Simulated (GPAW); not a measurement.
## free-standing square Ir monolayer, spacing 2.904 A: cost and accuracy of the functional

Aim: see how far moments and order energies of free-standing square Ir monolayer, spacing 2.904 A move with the functional, and what each set costs.

Main program and level: GPAW 26.7.0; several functionals; plane waves with GPAW's PAW setups, scalar-relativistic.

## (1) Starting point

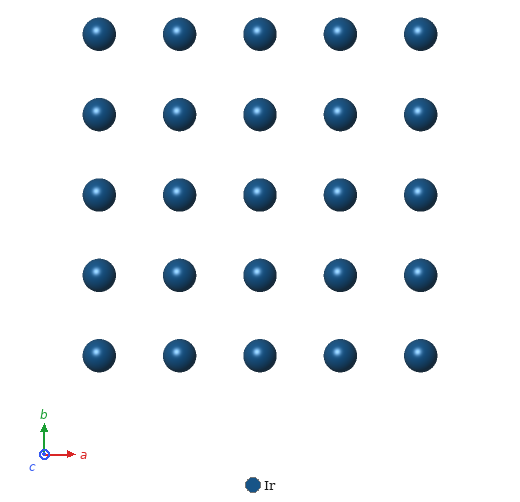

The starting structure, seen from above (iridium blue). 4×4×1 cells are drawn. Some periodic images of atoms are drawn too.

The cell holds 1 atom: 1 Ir. Its edges and angles: a = 2.904 Å, b = 2.904 Å, c = 14.000 Å, α = 90.0°, β = 90.0°, γ = 90.0°. model lattice. Vacuum lies along c.

## (2) Set 1 (LDA), start ferro +

Each set takes another functional on the same cell and mesh.

Contents of order1.py:

```python
import json
import numpy as np
from ase import Atoms
from ase.parallel import paropen, parprint
from gpaw import GPAW

atoms = Atoms(['Ir'],
    cell=[[2.904, 0.0, 0.0],
         [0.0, 2.904, 0.0],
         [0.0, 0.0, 14.0]],
    scaled_positions=[[0.0, 0.0, 0.5]],
    pbc=True,
    magmoms=[1.0])
atoms.calc = GPAW(mode={'name': 'pw', 'ecut': 550},
    xc='LDA',
    kpts={'size': (10, 10, 1), 'gamma': True},
    occupations={'name': 'methfessel-paxton', 'width': 0.1},
    convergence={'density': 1e-05, 'energy': 1e-05},
    maxiter=200,
    symmetry={'tolerance': 1e-4},
    txt='order1.txt')
e = atoms.get_potential_energy(force_consistent=True)
res = {'free_energy': e, 'energy_sigma0': atoms.get_potential_energy(), 'fermi_energy': atoms.calc.get_fermi_level()}
res['moments'] = atoms.get_magnetic_moments().tolist()
res['total'] = atoms.get_magnetic_moment()
parprint('site moments (muB):', np.round(res['moments'], 3))
parprint(f"total moment: {res['total']:.3f} muB")
parprint(f'free energy: {e:.6f} eV')
atoms.calc.write('order1.gpw')
with paropen('results.json', 'w') as f:
    json.dump(res, f)
```

The run is started by

```console
$ OMP_NUM_THREADS=1 python3 order1.py > order1.log
```

Log:

```text
site moments (muB): [1.437]
total moment: 1.621 muB
free energy: -6.325379 eV

--- order1.txt ---
Input parameters:
  mode=PW(ecut=550),
  convergence={'density': 1e-05, 'energy': 1e-05},
  kpts=MonkhorstPack(size=(10, 10, 1), gamma=True),
  maxiter=200,
  occupations=Occupations(name='methfessel-paxton', width=0.1),
  symmetry=Symmetry(tolerance=0.0001),
  xc=XC(name='LDA')

Diagonalizing LCAO Hamiltonian
Converting LCAO to pw mode
   .------.
  /|      |
 * |      |
 | |      |
 | |      |
 | |      |
 | |      |
 | |      |
 | |      |
 | |      |
 Ir|      |
 | |      |
 | |      |
 | |      |
 | |      |
 | |      |
 | |      |
 | .------.
 |/      /
 *------*

Atoms  # Å, Bohr magnetons
|   | symbol |        x |        y |        z |    initial magnetic moments |
|---|--------|----------|----------|----------|-----------------------------|
| 0 |     Ir | 0.000000 | 0.000000 | 7.000000 | ( 0.0000,  0.0000,  1.0000) |

Unit cell  # Å
| periodic |        x |        y |         z |   lengths |    angles |
|----------|----------|----------|-----------|-----------|-----------|
|      yes | 2.904000 | 0.000000 |  0.000000 |  2.904000 | 90.000000 |
|      yes | 0.000000 | 2.904000 |  0.000000 |  2.904000 | 90.000000 |
|      yes | 0.000000 | 0.000000 | 14.000000 | 14.000000 | 90.000000 |

Number of symmetries: 16

BZ-sampling:
  Number of BZ points: 100
  Number of IBZ points: 21

  Monkhorst-Pack size: [10, 10, 1]
  Monkhorst-Pack shift: [0.05, 0.05, 0.0]

Plane wave coefficients: 3488
Cutoff: 550.0 eV

Spin-components: 2 (collinear spins)
Bands:           12
Projectors:      6
Spin-degeneracy: 1
Datatype:        complex128

Parallelization:
  kpt:    1
  domain: 1
  band:   1

Density:
  Valence electrons: 15.0
  Components: 2
  Grid points: [16 16 80]
  Charge: 0.0  # |e|

Potential:
  Grid points: [16 16 80]

[... setups left out ...]
Reference energy: -484212.237962  # eV

eigensolver:
  PPCG
  Converge bands: occupied
  niter=2

density mixing:
  MSR1-Mixer
  Pratt-step length: 0.05
  Maximum mixing coefficient: 0.75
  Old densities: 10
  SVD Regularization: 0.005
  Good broyden scale: 1.0
  Trust region scale: 1.0
  Backstep threshold: 4.0
  History deletion threshold: 6.0
  Fourier metric: weight=20.0, sigma=0.015

occupation numbers:
  Methfessel-Paxton:
    width: 0.1000  # eV
    order: 0

poisson solver:
  ecut: 4400.0  # eV

xc functional:
  name: None

convergence criteria:
- Maximum integral of absolute [dens]ity change: 1e-05 electrons / valence electron
- Maximum [total energy] change in last 3 cyles: 1e-05 eV / valence electron
- Maximum integral of absolute [eigenst]ate change: 4e-08 eV^2 / valence electron
maximum number of iterations: 200

SCF iterations
|iter     |      energy | eigst |  dens |  magmom |
|---------|-------------|-------|-------|---------|
|iter:   1|       0s |   -6.281077 | -0.22 |       |  +1.0007|
|iter:   2|       2s |   -6.283365 | -1.65 | -1.33 |  +1.0026|
|iter:   3|       3s |   -6.298973 | -2.31 | -1.36 |  +1.0641|
|iter:   4|       4s |   -6.304847 | -2.16 | -1.57 |  +1.1839|
|iter:   5|       5s |   -6.304596 | -3.06 | -1.84 |  +1.2221|
|iter:   6|       7s |   -6.313452 | -3.18 | -1.94 |  +1.4370|
|iter:   7|       8s |   -6.317347 | -3.38 | -2.11 |  +1.6352|
|iter:   8|       9s |   -6.316940 | -4.36 | -2.33 |  +1.5637|
|iter:   9|      10s |   -6.317362 | -3.96 | -2.60 |  +1.6886|
|iter:  10|      12s |   -6.317523 | -4.39 | -2.35 |  +1.6182|
|iter:  11|      13s |   -6.317531 | -5.72 | -3.35 |  +1.6197|
|iter:  12|      14s |   -6.317530c| -6.71 | -3.97 |  +1.6199|
|iter:  13|      15s |   -6.317533c| -7.51c| -4.32 |  +1.6204|
|iter:  14|      16s |   -6.317534c| -7.90c| -4.67 |  +1.6206|
|iter:  15|      17s |   -6.317535c| -8.22c| -5.03c|  +1.6208|

Converged in 15 steps
Energy contributions relative to reference atoms: (reference = -484212.237962)

Energy contributions:
  Kinetic:         -16.800552
  Coulomb:          15.095180
  Zero:             -0.279659
  External:          0.000000
  Xc:               -4.324660
  Entropy:          -0.015688
  Spinorbit:         0.000000
  ----------------------------
  Free energy:      -6.325379
  Extrapolated:     -6.317535

dipole moment: (-10.443241, -10.443241, 0.000004)  # |e|*Ang

Total magnetic moment: (0.000000, 0.000000, 1.620755)

Local magnetic moments
|        x |        y |        z |
|----------|----------|----------|
| 0.000000 | 0.000000 | 1.436603 |  # Ir   0

Fermi level: -3.719
Eigenvalues  # (at kpt = [0.000, 0.000, 0.000])
| band index |      eig [eV] | occ [0-1] |      eig [eV] | occ [0-1] |
|------------|---------------|-----------|---------------|-----------|
|          0 |       -52.250 |     1.000 |       -51.478 |     1.000 |
|          1 |       -52.250 |     1.000 |       -51.478 |     1.000 |
|          2 |       -52.193 |     1.000 |       -51.241 |     1.000 |
|          3 |        -8.789 |     1.000 |        -8.394 |     1.000 |
|          4 |        -7.208 |     1.000 |        -6.650 |     1.000 |
|          5 |        -5.391 |     1.000 |        -4.461 |     1.000 |
|          6 |        -4.033 |     1.000 |        -3.021 |     0.000 |
|          7 |        -4.033 |     1.000 |        -3.021 |     0.000 |
|          8 |        -3.408 |     0.000 |        -2.479 |     0.000 |
|          9 |        -1.712 |     0.000 |        -1.421 |     0.000 |
|         10 |         2.052 |     0.000 |         2.100 |     0.000 |
|         11 |         3.142 |     0.000 |         3.185 |     0.000 |

No gap
No difference between direct/indirect transitions
```

It took 21 s on 1 MPI rank of Intel Xeon Platinum 8488C (Sapphire Rapids), shared host; peak memory 0.21 GiB.

Spin moment in the augmentation sphere by atom:

```
atom  spin moment in the augmentation sphere (μB)
 Ir1                                         1.44
```

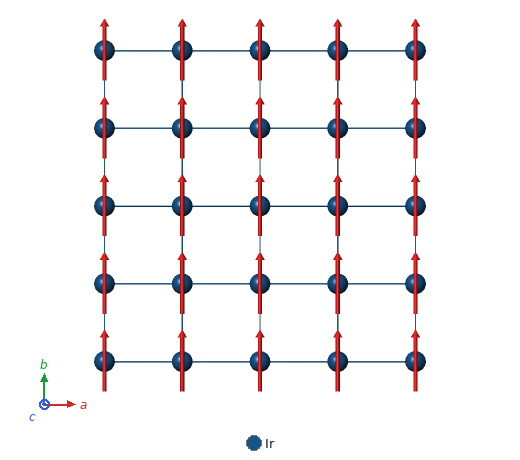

Spin moment in the augmentation sphere as arrows, the longest 1.44 μB. Up and down stand for the sign. Arrows give size and sign along the axis of quantisation, drawn up and down the page. 4×4×1 cells are drawn. Some periodic images of atoms are drawn too.

Numbers from this step:

| Item | Value |
| --- | --- |
| magnetization | 1.621 μB |
| final state | ferromagnetic |

After 15 cycles the largest moment stands at 1.44 μB.

## (3) Set 1 (LDA), start antiferro q=(1/2,1/2,0) +-

The second start gives the energy difference between the two end states, the quantity that is followed from set to set. Its q is in fractions of the reciprocal vectors of the first run's cell.

Contents of order2.py:

```python
import json
import numpy as np
from ase import Atoms
from ase.parallel import paropen, parprint
from gpaw import GPAW

atoms = Atoms(['Ir', 'Ir'],
    cell=[[5.808, 0.0, 0.0],
         [2.904, 2.904, 0.0],
         [0.0, 0.0, 14.0]],
    scaled_positions=[[0.0, 0.0, 0.5],
         [0.5, 0.0, 0.5]],
    pbc=True,
    magmoms=[1.0, -1.0])
atoms.calc = GPAW(mode={'name': 'pw', 'ecut': 550},
    xc='LDA',
    kpts={'size': (5, 10, 1), 'gamma': True},
    occupations={'name': 'methfessel-paxton', 'width': 0.1},
    convergence={'density': 1e-05, 'energy': 1e-05},
    maxiter=200,
    symmetry={'tolerance': 1e-4},
    txt='order2.txt')
e = atoms.get_potential_energy(force_consistent=True)
res = {'free_energy': e, 'energy_sigma0': atoms.get_potential_energy(), 'fermi_energy': atoms.calc.get_fermi_level()}
res['moments'] = atoms.get_magnetic_moments().tolist()
res['total'] = atoms.get_magnetic_moment()
parprint('site moments (muB):', np.round(res['moments'], 3))
parprint(f"total moment: {res['total']:.3f} muB")
parprint(f'free energy: {e:.6f} eV')
atoms.calc.write('order2.gpw')
with paropen('results.json', 'w') as f:
    json.dump(res, f)
```

The run is started by

```console
$ OMP_NUM_THREADS=1 python3 order2.py > order2.log
```

Log:

```text
UserWarning: Initial realspace grid (32,24,80) inconsistent with symmetries.
UserWarning: Using symmetrized grid: (32,32,80).

site moments (muB): [-0.  0.]
total moment: -0.000 muB
free energy: -12.558152 eV

--- order2.txt ---
Input parameters:
  mode=PW(ecut=550),
  convergence={'density': 1e-05, 'energy': 1e-05},
  kpts=MonkhorstPack(size=(5, 10, 1), gamma=True),
  maxiter=200,
  occupations=Occupations(name='methfessel-paxton', width=0.1),
  symmetry=Symmetry(tolerance=0.0001),
  xc=XC(name='LDA')

Diagonalizing LCAO Hamiltonian
Converting LCAO to pw mode

       Ir     Ir

Atoms  # Å, Bohr magnetons
|   | symbol |        x |        y |        z |    initial magnetic moments |
|---|--------|----------|----------|----------|-----------------------------|
| 0 |     Ir | 0.000000 | 0.000000 | 7.000000 | ( 0.0000,  0.0000,  1.0000) |
| 1 |     Ir | 2.904000 | 0.000000 | 7.000000 | ( 0.0000,  0.0000, -1.0000) |

Number of symmetries: 8

BZ-sampling:
  Number of BZ points: 50
  Number of IBZ points: 18

  Monkhorst-Pack size: [5, 10, 1]
  Monkhorst-Pack shift: [0.0, 0.05, 0.0]

Plane wave coefficients: 6925
Cutoff: 550.0 eV

Spin-components: 2 (collinear spins)
Bands:           22
Projectors:      12
Spin-degeneracy: 1
Datatype:        complex128

Parallelization:
  kpt:    1
  domain: 1
  band:   1

Density:
  Valence electrons: 30.0
  Components: 2
  Grid points: [32 32 80]
  Charge: 0.0  # |e|

Potential:
  Grid points: [32 32 80]

[... setups left out ...]
Reference energy: -968424.475923  # eV

convergence criteria:
- Maximum integral of absolute [dens]ity change: 1e-05 electrons / valence electron
[...]
|iter:  12|      75s |  -12.538947c| -7.34 | -4.05 |  -0.0000|
|iter:  13|      78s |  -12.538948c| -7.64c| -4.74 |  -0.0000|
|iter:  14|      81s |  -12.538948c| -7.98c| -5.87c|  -0.0000|

Converged in 14 steps
Energy contributions relative to reference atoms: (reference = -968424.475923)

Energy contributions:
  Kinetic:         -41.379395
  Coulomb:          36.480497
  Zero:             -0.521892
  External:          0.000000
  Xc:               -7.098954
  Entropy:          -0.038408
  Spinorbit:         0.000000
  ----------------------------
  Free energy:     -12.558152
  Extrapolated:    -12.538948

dipole moment: (-41.861365, -20.930684, 0.000008)  # |e|*Ang

Total magnetic moment: (0.000000, 0.000000, -0.000000)

Local magnetic moments
|        x |        y |         z |
|----------|----------|-----------|
| 0.000000 | 0.000000 | -0.000005 |  # Ir   0
| 0.000000 | 0.000000 |  0.000004 |  # Ir   1

Fermi level: -4.048
Eigenvalues  # (at kpt = [0.000, 0.000, 0.000])
| band index |      eig [eV] | occ [0-1] |      eig [eV] | occ [0-1] |
|------------|---------------|-----------|---------------|-----------|
|          0 |       -52.343 |     1.000 |       -52.343 |     1.000 |
|        ... |               |           |               |           |
|          4 |       -51.990 |     1.000 |       -51.990 |     1.000 |
|          5 |       -51.956 |     1.000 |       -51.956 |     1.000 |
|          6 |        -8.782 |     1.000 |        -8.782 |     1.000 |
|          7 |        -7.185 |     1.000 |        -7.185 |     1.000 |
[...]
|         17 |        -1.630 |     0.000 |        -1.630 |     0.000 |
|         18 |         1.983 |     0.000 |         1.983 |     0.000 |
|         19 |         1.983 |     0.000 |         1.983 |     0.000 |
|        ... |               |           |               |           |
|         21 |         3.191 |     0.000 |         3.191 |     0.000 |

No gap
No difference between direct/indirect transitions
```

Wall time 94 s (1 MPI rank); peak memory 0.41 GiB.

The spin moment in the augmentation sphere vanishes on all atoms.

Numbers from this step:

```
final state : non-magnetic
```

This start lies +46.3 meV a seeded atom from the first; its moments have collapsed.

## (4) Set 2 (revPBE), start ferro +

order1.py is the script of step 2 with these lines changed:

```diff
@@ -14,3 +14,3 @@
 atoms.calc = GPAW(mode={'name': 'pw', 'ecut': 550},
-    xc='LDA',
+    xc='revPBE',
     kpts={'size': (10, 10, 1), 'gamma': True},
```

The run is started by

```console
$ OMP_NUM_THREADS=1 python3 order1.py > order1.log
```

Log:

```text
site moments (muB): [1.61]
total moment: 1.780 muB
free energy: -5.553822 eV

--- order1.txt ---
Input parameters:
  mode=PW(ecut=550),
  convergence={'density': 1e-05, 'energy': 1e-05},
  kpts=MonkhorstPack(size=(10, 10, 1), gamma=True),
  maxiter=200,
  occupations=Occupations(name='methfessel-paxton', width=0.1),
  symmetry=Symmetry(tolerance=0.0001),
  xc=XC(name='revPBE')

Diagonalizing LCAO Hamiltonian
[...]
|          3 |        -8.220 |     1.000 |        -7.830 |     1.000 |
|          4 |        -6.682 |     1.000 |        -6.137 |     1.000 |
[...]
|          8 |        -3.122 |     0.434 |        -1.702 |     0.000 |
|          9 |        -1.223 |     0.000 |        -0.882 |     0.000 |
|         10 |         1.994 |     0.000 |         2.021 |     0.000 |
|         11 |         3.038 |     0.000 |         3.047 |     0.000 |

No gap
No difference between direct/indirect transitions


[key lines of the parts left out:]
Free energy:      -5.553822
Converged in 15 steps
dipole moment: (-10.407014, -10.407014, 0.000004)  # |e|*Ang
Fermi level: -3.134
```

Wall time 22 s (1 MPI rank); peak memory 0.22 GiB.

This step gave:

| Quantity | Value |
| --- | --- |
| magnetization | 1.780 μB |
| final state | ferromagnetic |
| largest moment | 1.610 μB |

The largest moment moves by +0.17 μB from set 1, at 1.1 times its CPU time.

## (5) Set 2 (revPBE), start antiferro q=(1/2,1/2,0) +-

order2.py is the script of step 3 with these lines changed:

```diff
@@ -15,3 +15,3 @@
 atoms.calc = GPAW(mode={'name': 'pw', 'ecut': 550},
-    xc='LDA',
+    xc='revPBE',
     kpts={'size': (5, 10, 1), 'gamma': True},
```

The run is started by

```console
$ OMP_NUM_THREADS=1 python3 order2.py > order2.log
```

Log:

```text
UserWarning: Initial realspace grid (32,24,80) inconsistent with symmetries.
UserWarning: Using symmetrized grid: (32,32,80).

site moments (muB): [-0.  0.]
total moment: -0.000 muB
free energy: -10.831022 eV

--- order2.txt ---
Input parameters:
  mode=PW(ecut=550),
  convergence={'density': 1e-05, 'energy': 1e-05},
  kpts=MonkhorstPack(size=(5, 10, 1), gamma=True),
  maxiter=200,
[...]
|          7 |        -6.727 |     1.000 |        -6.727 |     1.000 |
[...]
|         17 |        -1.125 |     0.000 |        -1.125 |     0.000 |
|         18 |         2.052 |     0.000 |         2.052 |     0.000 |
|         19 |         2.477 |     0.000 |         2.477 |     0.000 |
|        ... |               |           |               |           |
|         21 |         3.075 |     0.000 |         3.075 |     0.000 |

No gap
No difference between direct/indirect transitions


[key lines of the parts left out:]
Free energy:     -10.831022
Converged in 15 steps
dipole moment: (-41.690957, -20.845479, 0.000008)  # |e|*Ang
Fermi level: -3.606
```

Wall time 1.8 min (1 MPI rank); peak memory 0.44 GiB.

Read from the output:

* final state: non-magnetic

This start lies +138.3 meV a seeded atom from the first, a change of +92.0 meV since set 1; its moments have collapsed.

## (6) Set 3 (PBE), start ferro +

order1.py is the script of step 4 with these lines changed:

```diff
@@ -14,3 +14,3 @@
 atoms.calc = GPAW(mode={'name': 'pw', 'ecut': 550},
-    xc='revPBE',
+    xc='PBE',
     kpts={'size': (10, 10, 1), 'gamma': True},
```

The run is started by

```console
$ OMP_NUM_THREADS=1 python3 order1.py > order1.log
```

Log:

```text
site moments (muB): [1.595]
total moment: 1.770 muB
free energy: -5.805769 eV

--- order1.txt ---
Input parameters:
  mode=PW(ecut=550),
  convergence={'density': 1e-05, 'energy': 1e-05},
  kpts=MonkhorstPack(size=(10, 10, 1), gamma=True),
  maxiter=200,
  occupations=Occupations(name='methfessel-paxton', width=0.1),
  symmetry=Symmetry(tolerance=0.0001),
  xc=XC(name='PBE')

Diagonalizing LCAO Hamiltonian
[...]
|          3 |        -8.364 |     1.000 |        -7.971 |     1.000 |
|          4 |        -6.808 |     1.000 |        -6.268 |     1.000 |
[...]
|          8 |        -3.220 |     0.234 |        -1.859 |     0.000 |
|          9 |        -1.386 |     0.000 |        -1.038 |     0.000 |
|         10 |         2.052 |     0.000 |         2.082 |     0.000 |
|         11 |         3.129 |     0.000 |         3.137 |     0.000 |

No gap
No difference between direct/indirect transitions


[key lines of the parts left out:]
Free energy:      -5.805769
Converged in 14 steps
dipole moment: (-10.418208, -10.418208, 0.000004)  # |e|*Ang
Fermi level: -3.271
```

It took 22 s on 1 MPI rank; peak memory 0.22 GiB.

This step gave:

```yaml
magnetization: 1.770 μB
final_state: ferromagnetic
largest_moment: 1.595 μB
```

The largest moment moves by -0.01 μB from set 2, at 0.99 times its CPU time.

## (7) Set 3 (PBE), start antiferro q=(1/2,1/2,0) +-

order2.py is the script of step 5 with these lines changed:

```diff
@@ -15,3 +15,3 @@
 atoms.calc = GPAW(mode={'name': 'pw', 'ecut': 550},
-    xc='revPBE',
+    xc='PBE',
     kpts={'size': (5, 10, 1), 'gamma': True},
```

The run is started by

```console
$ OMP_NUM_THREADS=1 python3 order2.py > order2.log
```

Log:

```text
UserWarning: Initial realspace grid (32,24,80) inconsistent with symmetries.
UserWarning: Using symmetrized grid: (32,32,80).

site moments (muB): [-0.  0.]
total moment: -0.000 muB
free energy: -11.365447 eV

--- order2.txt ---
Input parameters:
  mode=PW(ecut=550),
  convergence={'density': 1e-05, 'energy': 1e-05},
  kpts=MonkhorstPack(size=(5, 10, 1), gamma=True),
  maxiter=200,
[...]
|          7 |        -6.839 |     1.000 |        -6.839 |     1.000 |
[...]
|         17 |        -1.282 |     0.000 |        -1.282 |     0.000 |
|         18 |         2.108 |     0.000 |         2.108 |     0.000 |
|         19 |         2.349 |     0.000 |         2.349 |     0.000 |
|        ... |               |           |               |           |
|         21 |         3.164 |     0.000 |         3.164 |     0.000 |

No gap
No difference between direct/indirect transitions


[key lines of the parts left out:]
Free energy:     -11.365447
Converged in 15 steps
dipole moment: (-41.739219, -20.869611, 0.000008)  # |e|*Ang
Fermi level: -3.715
```

Run time: 1.7 min. Hardware: 1 MPI rank; peak memory 0.43 GiB.

Numbers from this step:

- final state: non-magnetic

This start lies +123.0 meV a seeded atom from the first, a change of -15.3 meV since set 2; its moments have collapsed.

[end of part 1 of 2]

[Logs and program files are shortened in this print: banners, set-up blocks, solver, clock and traceback lines can be left out without a mark of their own.]

[Logs are printed without paths, hosts, clocks, repeated set-up lines and the standing remarks that a program may print on its own settings, such as how far it seeks lower states.]

[Hosts, paths, dates, database ids (printed as entryN), source tags and the programs' standing remarks are cut or masked in the printed files.]

[Where a cell is said to come from a database of computed structures, the database is the Materials Project.]
